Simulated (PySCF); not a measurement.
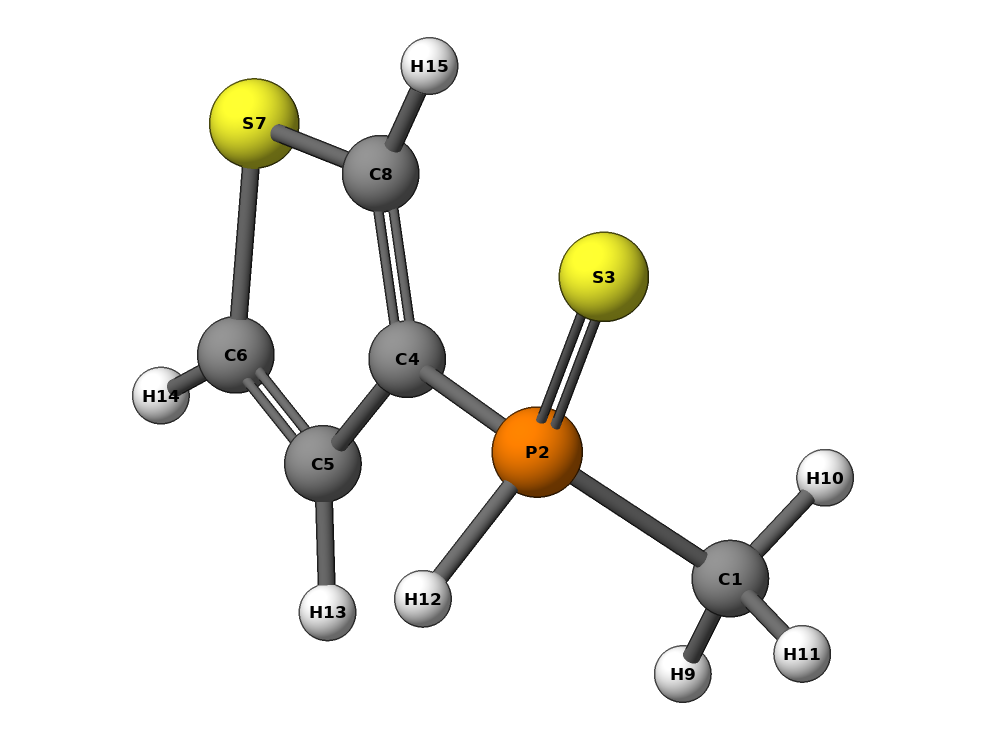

The questions are on isotropic NMR shieldings of the H atoms. The geometry was computed by an optimisation with GFN2-xTB. No frequency run is at hand to confirm it as a minimum. Properties computed with GIAO PBE0/pcSseg-1 NMR shielding, non-relativistic, gas phase (PySCF 2.14.0).

Which H atom is the most shielded (lowest chemical shift)?

H10 (30.06 ppm).

Which H atom is the least shielded (highest chemical shift)?

H15 (23.58 ppm).

How wide is the range of H shifts?

6.48 ppm.

Give the isotropic NMR shieldings of the H atoms atom by atom.

| atom | σ (ppm) |
| --- | --- |
| H9 | 29.97 |
| H10 | 30.06 |
| H11 | 29.80 |
| H12 | 23.80 |
| H13 | 24.62 |
| H14 | 24.38 |
| H15 | 23.58 |

The geometry is semi-empirical. Around P such bond lengths and angles can be off by a tenth of an ångström or more and by several degrees, and values that hang on the shape move with them.

The PBE0/pcSseg-1 NMR shielding run behind this (15 atoms in its input) took 31 s (wall time) on one thread of Arm Neoverse V1, with a peak memory of 0.78 GiB. The host was shared, so the time is rough.
